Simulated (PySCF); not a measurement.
# C₆H₁₆O₂Si: NMR shifts at several levels of theory, part 2 of 2

PySCF 2.14.0. Atoms count from 0.

**5. Shielding tensors: wB97X-D/pcSseg-1**

Job settings and geometry (Å):

```
{"job": {"kind": "nmr", "xc": "wB97X-D", "basis": "pcSseg-1", "pop": false}, "charge": 0, "multiplicity": 1}
C      1.891966     0.796371     1.533188
C      1.496489    -0.420991     0.696330
C      2.654824    -0.924001    -0.165467
Si    -0.001501    -0.056934    -0.379926
O     -0.431363    -1.392509    -1.300548
O      0.436771     1.089988    -1.507252
C     -1.479870     0.554062     0.615318
C     -1.911625    -0.457348     1.676696
C     -2.628197     0.933757    -0.318636
H      2.140762     1.654409     0.887689
H      1.086436     1.115227     2.213325
H      2.779349     0.582298     2.152330
H      1.195797    -1.233509     1.386279
H      2.368001    -1.809124    -0.753756
H      3.528458    -1.192164     0.451808
H      2.973174    -0.146745    -0.878346
H     -0.757651    -2.164947    -0.831924
H      0.171251     0.883140    -2.407976
H     -1.134014     1.470489     1.129334
H     -2.239089    -1.406181     1.217076
H     -1.100066    -0.694732     2.382935
H     -2.763434    -0.082364     2.268395
H     -3.492387     1.328403     0.241461
H     -2.975510     0.059440    -0.893660
H     -2.315571     1.701428    -1.042752
```

Method: GIAO wB97X-D/pcSseg-1 NMR shielding, non-relativistic, gas phase.

Standard output:

```text
coarse grid: 20232 points
cycle   1  E = -677.8924384880  dE =  9.861e-01  |g| = 9.717e-01  |ddm| = 4.169e+00
cycle   2  E = -677.8662521191  dE =  2.619e-02  |g| = 1.096e+00  |ddm| = 1.531e+00
cycle   3  E = -678.0674406821  dE = -2.012e-01  |g| = 6.655e-02  |ddm| = 8.417e-01
cycle   4  E = -678.0683144277  dE = -8.737e-04  |g| = 3.265e-02  |ddm| = 8.421e-02
cycle   5  E = -678.0685822588  dE = -2.678e-04  |g| = 4.985e-03  |ddm| = 3.170e-02
cycle   6  E = -678.0685891677  dE = -6.909e-06  |g| = 1.568e-03  |ddm| = 7.540e-03
final grid: 187544 points
cycle   7  E = -678.1475442929  dE = -2.616e-04  |g| = 5.846e-03  |ddm| = 4.859e-02
cycle   8  E = -678.1475498689  dE = -5.576e-06  |g| = 4.766e-03  |ddm| = 1.130e-02
cycle   9  E = -678.1475543462  dE = -4.477e-06  |g| = 8.030e-04  |ddm| = 3.453e-03
cycle  10  E = -678.1475544905  dE = -1.442e-07  |g| = 5.120e-04  |ddm| = 1.477e-03
cycle  11  E = -678.1475545427  dE = -5.221e-08  |g| = 6.767e-05  |ddm| = 4.907e-04
cycle  12  E = -678.1475545445  dE = -1.766e-09  |g| = 2.217e-05  |ddm| = 1.454e-04
cycle  13  E = -678.1475545446  dE = -1.501e-10  |g| = 8.759e-06  |ddm| = 4.289e-05
converged SCF energy = -678.1475545446

GIAO shielding tensors (ppm)
atom      isotropic    diamagn.    paramagn.     s11        s22        s33       span
  0 C      167.480     248.108     -80.628    153.656    163.393    185.390     31.734
  1 C      170.421     257.069     -86.647    164.689    170.300    176.276     11.587
  2 C      167.880     245.747     -77.867    155.002    162.625    186.014     31.012
  3 Si     344.026     882.872    -538.846    315.011    335.923    381.144     66.134
  4 O      305.729     394.348     -88.618    266.276    299.474    351.439     85.163
  5 O      305.733     391.941     -86.208    265.394    316.123    335.682     70.288
  6 C      170.950     257.520     -86.569    165.076    171.333    176.442     11.366
  7 C      167.309     248.786     -81.477    154.992    161.404    185.530     30.538
  8 C      167.866     246.287     -78.421    155.412    161.947    186.241     30.829
  9 H       30.376      31.237      -0.860     26.191     29.147     35.790      9.599
 10 H       30.427      32.391      -1.964     24.872     30.310     36.098     11.226
 11 H       30.422      29.686       0.736     25.894     27.650     37.722     11.827
 12 H       31.051      35.767      -4.716     27.636     29.725     35.792      8.156
 13 H       30.145      30.152      -0.007     24.485     29.419     36.530     12.045
 14 H       30.487      28.826       1.662     25.815     27.812     37.836     12.022
 15 H       30.255      29.971       0.284     25.778     29.291     35.697      9.919
 16 H       30.777      34.757      -3.980     22.611     25.662     44.059     21.448
 17 H       30.237      32.597      -2.360     22.392     24.493     43.825     21.434
 18 H       30.734      35.728      -4.993     27.219     29.364     35.619      8.400
 19 H       31.043      32.326      -1.283     27.062     29.697     36.369      9.307
 20 H       30.408      32.633      -2.225     24.918     30.177     36.130     11.211
 21 H       30.324      29.894       0.430     25.891     27.437     37.644     11.753
 22 H       30.475      29.012       1.463     25.786     27.788     37.851     12.064
 23 H       30.565      30.551       0.014     26.143     29.626     35.926      9.783
 24 H       30.050      30.302      -0.253     24.440     29.223     36.486     12.046
```

Run time: 61 s. Hardware: 8 threads of Intel Xeon at 2.70GHz, shared host.

In short: δ C0 16.9, C1 13.9, Si3 8.9, O4 27.5, H9 0.97, H16 0.87 ppm (means over like atoms).

**6. Shielding tensors: KT2/pcSseg-1**

Same as in step 5 but for these lines:

```diff
@@ -1,2 +1,2 @@
-{"job": {"kind": "nmr", "xc": "wB97X-D", "basis": "pcSseg-1", "pop": false}, "charge": 0, "multiplicity": 1}
+{"job": {"kind": "nmr", "xc": "KT2", "basis": "pcSseg-1", "pop": false}, "charge": 0, "multiplicity": 1}
 C      1.891966     0.796371     1.533188
```

Method: GIAO KT2/pcSseg-1 NMR shielding, non-relativistic, gas phase.

Standard output:

```text
coarse grid: 20232 points
cycle   1  E = -686.6545072245  dE =  6.885e-01  |g| = 1.274e+00  |ddm| = 4.311e+00
cycle   2  E = -685.8266705891  dE =  8.278e-01  |g| = 2.337e+00  |ddm| = 4.053e+00
cycle   3  E = -686.9717258412  dE = -1.145e+00  |g| = 2.638e-01  |ddm| = 3.335e+00
cycle   4  E = -686.9855720196  dE = -1.385e-02  |g| = 1.224e-01  |ddm| = 3.955e-01
cycle   5  E = -686.9892470497  dE = -3.675e-03  |g| = 1.848e-02  |ddm| = 1.174e-01
cycle   6  E = -686.9893097717  dE = -6.272e-05  |g| = 8.999e-03  |ddm| = 2.415e-02
cycle   7  E = -686.9893250895  dE = -1.532e-05  |g| = 3.254e-03  |ddm| = 9.811e-03
cycle   8  E = -686.9893268518  dE = -1.762e-06  |g| = 1.168e-03  |ddm| = 3.762e-03
final grid: 187544 points
cycle   9  E = -687.0886090304  dE = -2.976e-04  |g| = 2.223e-02  |ddm| = 6.113e-02
cycle  10  E = -687.0884701563  dE =  1.389e-04  |g| = 3.277e-02  |ddm| = 4.400e-02
cycle  11  E = -687.0887014312  dE = -2.313e-04  |g| = 3.767e-03  |ddm| = 2.987e-02
cycle  12  E = -687.0887032312  dE = -1.800e-06  |g| = 1.651e-03  |ddm| = 4.779e-03
cycle  13  E = -687.0887038401  dE = -6.090e-07  |g| = 1.577e-04  |ddm| = 1.676e-03
cycle  14  E = -687.0887038439  dE = -3.797e-09  |g| = 8.812e-05  |ddm| = 2.512e-04
cycle  15  E = -687.0887038455  dE = -1.554e-09  |g| = 2.428e-05  |ddm| = 9.738e-05
cycle  16  E = -687.0887038456  dE = -1.094e-10  |g| = 6.377e-06  |ddm| = 2.666e-05
converged SCF energy = -687.0887038456

GIAO shielding tensors (ppm)
atom      isotropic    diamagn.    paramagn.     s11        s22        s33       span
  0 C      165.089     249.122     -84.033    150.488    159.804    184.974     34.486
  1 C      164.555     258.060     -93.506    158.517    164.193    170.954     12.437
  2 C      165.810     246.680     -80.870    152.130    159.607    185.693     33.562
  3 Si     354.239     886.382    -532.143    328.237    351.661    382.820     54.582
  4 O      298.309     393.655     -95.346    256.088    295.900    342.940     86.852
  5 O      298.001     391.041     -93.040    256.120    305.732    332.149     76.029
  6 C      165.341     258.568     -93.227    158.794    166.183    171.045     12.251
  7 C      165.002     249.728     -84.726    151.887    157.911    185.209     33.322
  8 C      165.874     247.219     -81.345    152.663    158.879    186.080     33.418
  9 H       30.171      31.400      -1.229     26.150     29.095     35.268      9.118
 10 H       30.080      32.548      -2.467     24.729     29.998     35.514     10.785
 11 H       30.194      29.361       0.833     25.979     27.428     37.175     11.196
 12 H       30.527      35.769      -5.242     27.316     29.398     34.868      7.552
 13 H       29.821      30.331      -0.510     24.313     29.192     35.957     11.644
 14 H       30.292      28.530       1.762     25.946     27.638     37.293     11.347
 15 H       30.052      30.145      -0.094     25.731     29.237     35.187      9.455
 16 H       30.672      34.909      -4.237     22.551     25.828     43.637     21.086
 17 H       30.267      32.697      -2.431     22.719     24.776     43.305     20.586
 18 H       30.246      35.787      -5.541     26.963     29.051     34.724      7.761
 19 H       30.817      32.426      -1.610     26.982     29.644     35.825      8.843
 20 H       30.091      32.810      -2.719     24.793     29.861     35.618     10.824
 21 H       30.109      29.587       0.522     25.982     27.243     37.103     11.122
 22 H       30.299      28.728       1.571     25.922     27.635     37.340     11.418
 23 H       30.352      30.695      -0.343     26.103     29.556     35.398      9.295
 24 H       29.744      30.502      -0.758     24.282     29.002     35.948     11.666
```

Wall time 43 s (8 threads of Intel Xeon at 2.70GHz, shared host).

This run: δ C1 18.3, C0 17.8, Si3 6.8, O4 32.5, H9 1.01, H12 0.79 ppm (means over like atoms).

**7. NMR shieldings: HF/pcSseg-1**

Same as in step 6 but for these lines:

```diff
@@ -1,2 +1,2 @@
-{"job": {"kind": "nmr", "xc": "KT2", "basis": "pcSseg-1", "pop": false}, "charge": 0, "multiplicity": 1}
+{"job": {"kind": "nmr", "xc": "HF", "basis": "pcSseg-1", "pop": false}, "charge": 0, "multiplicity": 1}
 C      1.891966     0.796371     1.533188
```

Method: GIAO HF/pcSseg-1 NMR shielding, non-relativistic, gas phase.

Standard output:

```text
final grid: 187544 points
cycle   1  E = -675.0655913064  dE =  1.341e+00  |g| = 7.718e-01  |ddm| = 4.093e+00
cycle   2  E = -675.1843526983  dE = -1.188e-01  |g| = 4.233e-01  |ddm| = 8.686e-01
cycle   3  E = -675.2158033820  dE = -3.145e-02  |g| = 8.501e-02  |ddm| = 3.345e-01
cycle   4  E = -675.2179334884  dE = -2.130e-03  |g| = 9.926e-03  |ddm| = 1.056e-01
cycle   5  E = -675.2179707401  dE = -3.725e-05  |g| = 2.429e-03  |ddm| = 1.621e-02
cycle   6  E = -675.2179731821  dE = -2.442e-06  |g| = 8.721e-04  |ddm| = 4.332e-03
cycle   7  E = -675.2179734574  dE = -2.753e-07  |g| = 2.615e-04  |ddm| = 1.335e-03
cycle   8  E = -675.2179734842  dE = -2.683e-08  |g| = 8.799e-05  |ddm| = 4.493e-04
cycle   9  E = -675.2179734872  dE = -2.922e-09  |g| = 1.848e-05  |ddm| = 1.628e-04
cycle  10  E = -675.2179734873  dE = -1.482e-10  |g| = 4.835e-06  |ddm| = 3.773e-05
converged SCF energy = -675.2179734873

GIAO shielding tensors (ppm)
atom      isotropic    diamagn.    paramagn.     s11        s22        s33       span
  0 C      174.991     246.272     -71.281    162.404    171.867    190.702     28.298
  1 C      181.476     255.298     -73.822    175.896    181.247    187.285     11.390
  2 C      175.262     244.126     -68.863    163.511    170.911    191.365     27.855
  3 Si     391.686     878.339    -486.652    362.672    376.221    436.166     73.494
  4 O      317.484     395.357     -77.873    280.405    306.260    365.788     85.382
  5 O      317.881     393.402     -75.521    280.180    324.870    348.591     68.412
  6 C      181.915     255.751     -73.836    176.399    181.745    187.600     11.201
  7 C      174.731     246.989     -72.258    163.520    169.932    190.740     27.220
  8 C      175.226     244.652     -69.426    163.780    170.369    191.528     27.749
  9 H       30.699      31.042      -0.343     26.216     29.311     36.569     10.354
 10 H       30.779      32.130      -1.351     24.901     30.570     36.867     11.967
 11 H       30.684      30.160       0.524     25.779     27.770     38.503     12.724
 12 H       31.742      35.746      -4.004     27.995     30.059     37.172      9.177
 13 H       30.485      29.982       0.503     24.534     29.662     37.260     12.725
 14 H       30.736      29.293       1.443     25.671     27.920     38.617     12.946
 15 H       30.570      29.800       0.769     25.789     29.454     36.465     10.675
 16 H       30.765      34.331      -3.566     22.269     25.120     44.906     22.637
 17 H       30.111      32.337      -2.226     21.699     23.847     44.788     23.089
 18 H       31.369      35.640      -4.271     27.497     29.649     36.961      9.464
 19 H       31.395      32.169      -0.775     27.129     29.898     37.156     10.027
 20 H       30.749      32.345      -1.597     24.937     30.447     36.861     11.924
 21 H       30.577      30.340       0.237     25.756     27.545     38.429     12.673
 22 H       30.708      29.465       1.243     25.634     27.878     38.612     12.978
 23 H       30.894      30.406       0.487     26.156     29.827     36.698     10.542
 24 H       30.374      30.110       0.264     24.472     29.448     37.201     12.729
```

Run time: 28 s. Hardware: 8 threads of Intel Xeon at 2.70GHz, shared host.

Key values: δ C0 15.8, C1 9.2, Si3 1.7, O4 15.6, H16 1.25, H9 0.97 ppm (means over like atoms).

**8. Side by side: NMR shifts**

Shifts (ppm), means over like atoms, with basis size and wall time:

| run | C0 | C1 | H9 | H16 | H12 | Si3 | O4 | functions | time |
| --- | --- | --- | --- | --- | --- | --- | --- | --- | --- |
| PBE0/pcSseg-1 | 16.9 | 14.7 | 0.97 | 0.84 | 0.58 | 7.2 | 29.6 | 240 | 56 s |
| PBE/pcSseg-1 | 17.8 | 17.5 | 0.99 | 0.70 | 0.76 | 6.7 | 35.5 | 240 | 40 s |
| wB97X-D/pcSseg-1 | 16.9 | 13.9 | 0.97 | 0.87 | 0.49 | 8.9 | 27.5 | 240 | 61 s |
| KT2/pcSseg-1 | 17.8 | 18.3 | 1.01 | 0.71 | 0.79 | 6.8 | 32.5 | 240 | 43 s |
| HF/pcSseg-1 | 15.8 | 9.2 | 0.97 | 1.25 | 0.13 | 1.7 | 15.6 | 240 | 28 s |

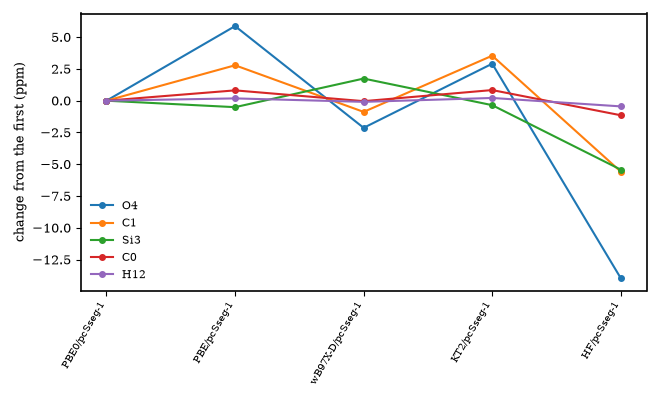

How five of the tabulated atoms move from run to run.

**9. What came out**

The summary covers parts 1 to 2.

```
                                                               quantity                 value
                                                            point group                    C1
                                   rotational constants (main isotopes)  1.78, 0.99, 0.87 GHz
13C shifts against TMS (PBE0/pcSseg-1, means over atoms taken as alike)        16.9, 14.7 ppm
 1H shifts against TMS (PBE0/pcSseg-1, means over atoms taken as alike)  0.97, 0.84, 0.58 ppm
                                29Si shifts against TMS (PBE0/pcSseg-1)               7.2 ppm
17O shifts against H2O (PBE0/pcSseg-1, means over atoms taken as alike)              29.6 ppm
                                               range of the shift of O4      15.6 to 35.5 ppm
```

What this shows: Single values in the summary come from the first run of each kind that ended normally (PBE0/pcSseg-1), which need not be the best level. The optimisation took 6 steps and gained 0.141 eV; among the close pairs (by a distance rule), Si3–O5 changed most, from 1.627 to 1.667 Å. At PBE0/pcSseg-1: Shielding is most anisotropic at O4, O5 (span 78 ppm, paramagnetic term -87 ppm). In ppm, O4 (with its like atoms) moves most: its shift spreads over 19.8 ppm, from 15.6 (HF/pcSseg-1) to 35.5 (PBE/pcSseg-1).
